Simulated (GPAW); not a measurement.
# HfSeS (1T multilayer): changed settings of a GW run in GPAW

A base run on HfSeS (1T multilayer), then changed inputs.

Main program and level: GPAW 26.7.0; LDA and many-body steps on it, plane waves.

## (1) The starting structure

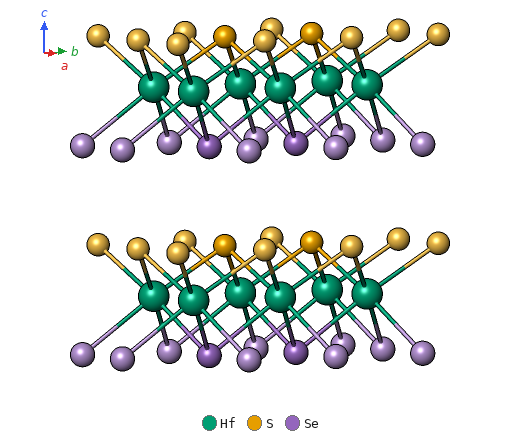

The cell as given, from the side, with the c axis up (hafnium teal, sulfur orange, selenium purple). 1×2×1 cells are drawn. Some periodic images of atoms are drawn too.

The cell holds 6 atoms: 2 Hf, 2 S and 2 Se. Cell: a = 3.618 Å, b = 3.618 Å, c = 20.100 Å, α = 90.0°, β = 90.0°, γ = 120.0°. It derives from HfSeS. Vacuum lies along c.

As a file:

```xyz
6
Lattice="3.6180 0.0000 0.0000 -1.8090 3.1333 0.0000 0.0000 0.0000 20.1000" Properties=species:S:1:pos:R:3
Hf    0.0000    0.0000    7.2037
S     0.0000    2.0888    8.5952
Se    1.8090    1.0444    5.5917
Hf    0.0000    0.0000   13.0453
S     0.0000    2.0888   14.4317
Se    1.8090    1.0444   11.4308
```

The structure was relaxed with LDA. The runs that relaxed it are not among those shown. Spin-orbit coupling is left out unless a step names it.

## (2) Base

This step: GPAW 26.7.0; G0W0 on LDA, plane waves, PAW.

G0W0 replaces the xc potential by the self-energy, built once from these orbitals. Only a window of levels is corrected, while the sums run over the empty bands that the input names.

File run.py:

```python
import json
import numpy as np
from gpaw.mpi import world
from gpaw.response.g0w0 import G0W0

gw = G0W0('full.gpw',
    filename='gw',
    kpts=[0, 9],
    bands=(22, 26),
    ecut=24,
    nbands=60,
    truncation='2D',
    integrate_gamma='sphere',
    q0_correction=True,
    frequencies={'type': 'nonlinear', 'domega0': 0.15, 'omega2': 15.0},
    eta=0.1,
    nblocksmax=True)
gw.calculate()
res = {mode: {k: v for k, v in r.items() if k != 'sigma_eskwn'}
       for mode, r in gw.all_results.items()}

if world.rank == 0:
    with open('result.json', 'w') as f:
        json.dump(res, f, default=lambda x: x.tolist())
```

Command:

```sh
mpirun -n 8 gpaw python run.py
```

Numbers of over 12 decimals in the logs are rounded to 6 here.

Log:

```text
Using integrator: PointIntegrator
NonLinearFrequencyDescriptor(from 0.000 to 78.187 eV, 166 points)
Nonperiodic BCs:  [False False  True]
Using integrator: PointIntegrator
NonLinearFrequencyDescriptor(from 0.000 to 78.187 eV, 166 points)
Nonperiodic BCs:  [False False  True]
Applying analytical 2D correction to W:
    Evaluating Gamma point contribution to W on a 23x23x1 grid
  ___  _ _ _
 |   || | | |
 | | || | | |
 |__ ||_____|
 |___|

BZ k-points: Symmetries present (total): 6

  [... matrices ...]
81 k-points: 9 x 9 x 1 Monkhorst-Pack grid
12 k-points in the irreducible part of the Brillouin zone
       k-points in crystal coordinates                weights
   0:     0.00000000    0.00000000    0.00000000          1/81
   1:     0.11111111    0.00000000    0.00000000          6/81
   2:     0.22222222   -0.11111111    0.00000000          6/81
   3:     0.22222222    0.00000000    0.00000000          6/81
   4:     0.33333333   -0.11111111    0.00000000         12/81
   5:     0.33333333    0.00000000    0.00000000          6/81
   6:     0.33333333    0.33333333    0.00000000          2/81
   7:     0.44444444   -0.22222222    0.00000000          6/81
   8:     0.44444444   -0.11111111    0.00000000         12/81
   9:     0.44444444    0.00000000    0.00000000          6/81
          ...
  11:     0.44444444    0.44444444    0.00000000          6/81

Distributing spins, k-points and bands (1 x 2 x 4) over 1 process
Number of blocks: 8

Quasi particle states:
k-points (IBZ indices): [0, 9]
Band range: (22, 26)
  [... matrices ...]
Computational parameters:
Plane wave cut-off: 24 eV
Number of bands: 60
Coulomb cutoff: 2D
Broadening: 0.1 eV

fxc modes: GW
Kernel: RPA
Using full-frequency real axis integration
Summing all q:

Calculating screened Coulomb potential
2D Coulomb truncation
NonLinearFrequencyDescriptor(from 0.000 to 78.187 eV, 166 points)
Removing empty qpoint cache files...

Calculating chi0 body with:
    Ground state adapter containing:
    Number of spins: 1
    Number of kpoints: 81
    Number of irreducible kpoints: 12
    Number of completely occupied states: 24
    Number of partially occupied states: 24
    Occupied states memory: 11.865234375 M / cpu

    Linear response parametrization:
    q_c: [0.0, 0.0, 0.0]
    Number of frequency points: 166
    Planewave cutoff: 24.0
    Number of bands: 60
    Number of planewaves: 71
    Broadening (eta): 0.1
    comm.size: 8
    kncomm.size: 1
    blockcomm.size: 8

    Memory estimate of potentially large arrays:
        chi0_wGG: 1.596081 M / cpu
Integrating chi0 body.

Symmetries of q_c:
    Direct symmetries (Uq -> q): 6
    Indirect symmetries (TUq -> q): 6
In total 12 allowed symmetries.

  [... matrices ...]
12 groups of equivalent kpoints. 85.185185% reduction.

Integral kind: spectral function
Integrating chi0 head and wings.

Symmetries of q_c:
    Direct symmetries (Uq -> q): 6
    Indirect symmetries (TUq -> q): 6
In total 12 allowed symmetries.

  [... matrices ...]
12 groups of equivalent kpoints. 85.185185% reduction.

Integral kind: spectral function wings

Calculating chi0 body with:
    Ground state adapter containing:
    Number of spins: 1
    Number of kpoints: 81
    Number of irreducible kpoints: 12
    Number of completely occupied states: 24
    Number of partially occupied states: 24
    Occupied states memory: 11.865234375 M / cpu

[... the further q-points ...]

Results:
f:      Occupation numbers
eps:     KS-eigenvalues [eV]
vxc:     KS vxc [eV]
exx:     Exact exchange [eV]
sigma:   Self-energies [eV]
dsigma:  Self-energy derivatives
Z:       Renormalization factors
qp:      QP-energies [eV]

k-point 0 (0): (0.000, 0.000, 0.000)                GW
band       f     eps     vxc     exx   sigma  dsigma       Z      qp
                                                                   GW
  22   1.000   1.289 -16.357 -17.777   2.238  -0.317   0.759   1.910
  23   1.000   1.289 -16.357 -17.777   2.238  -0.317   0.759   1.910
  24   0.000   2.681 -16.408 -11.100  -2.955  -0.349   0.741   4.425
  25   0.000   2.681 -16.408 -11.100  -2.955  -0.349   0.741   4.425

k-point 1 (9): (0.444, 0.000, 0.000)                GW
band       f     eps     vxc     exx   sigma  dsigma       Z      qp
                                                                   GW
  22   1.000  -0.040 -15.615 -17.770   2.730  -0.355   0.738   0.385
  23   1.000   0.143 -15.801 -17.889   2.690  -0.347   0.742   0.590
  24   0.000   1.759 -14.912 -10.450  -2.403  -0.331   0.751   3.305
  25   0.000   1.858 -15.110 -10.683  -2.364  -0.331   0.751   3.408
```

Elapsed: 2.8 min, on 8 MPI ranks of Arm Neoverse V1, shared host; peak memory 4.2 GiB; 19 min of CPU time.

This step gave:

```
G0W0 gap on the points computed              : 1.395 eV
least direct G0W0 gap on the computed points : 2.515 eV
Z at the valence top                         : 0.7593
Z at the conduction bottom                   : 0.7512
starting gap on the mesh                     : 0.4702 eV
k of the valence top                         : 0, 0, 0
k of the conduction bottom                   : 0.4444, 0, 0
```

The gap on the mesh goes from 0.47 eV to 1.39 eV, a correction of +0.92 eV.

## (3) Point off the mesh

run.py: that of step 2 with these lines changed.

```diff
@@ -7,6 +7,6 @@
     filename='gw',
-    kpts=[0, 9],
+    kpts=[[0.137, 0.291, 0]],
     bands=(22, 26),
-    ecut=24,
-    nbands=60,
+    ecut=32,
+    nbands=93,
     truncation='2D',
```

Command:

```sh
mpirun -n 8 gpaw python run.py
```

Log:

```text

--- the script ended with ---
ValueError: Could not find k-point: [0.137, 0.291, 0]
```

It took 28 s on 8 MPI ranks; peak memory 1.9 GiB.

The run stopped with an error after 28 s.

The program's words: ValueError: Could not find k-point: [0.137, 0.291, 0]

The fault put into this input: point off the mesh.

## (4) Side by side

Times are wall times on 8 MPI ranks of Arm Neoverse V1, shared host, good to a factor of about two.

```csv
run,mesh,bands,screening cutoff (eV),DFT gap (eV),gap on the mesh (eV),direct (eV),time
base,9×9×1,60,24,0.470,1.395,2.515,2.8 min
```

## (5) What came out

```json
{
 "base": "1.395 eV",
 "known limits": "not at the basis limit; no spin-orbit coupling"
}
```

Bands and cutoff are finite, so the gap is not at the basis limit. The miss can reach some tenths of an eV and take either sign; the mesh is an error of its own. These stock PAW sets were not made for GW; the filled d or f shell of Hf and Se lies in the frozen core, which bears on start and correction. In the G0W0 run levels were corrected at 2 k points alone, so a gap called «on the mesh» is the least over those, and an edge elsewhere would be missed. Mesh or cutoff lie under what a gap needs, so these runs test behaviour and cost; their gaps are not to be quoted. The many-body steps are scalar-relativistic: spin-orbit coupling is not in them.

[Paths, hosts, dates, memory and timing lines, banners, echoed tables and standing remarks are left out of the program output.]

[Logs are printed without paths, hosts, clocks, repeated set-up lines and the standing remarks that a program may print on its own settings, such as how far it seeks lower states.]

[Runs of the session that timed out or met a known fault of the program may be left out.]

[Hosts, paths, dates, database ids (printed as entryN), source tags and the programs' standing remarks are cut or masked in the printed files.]
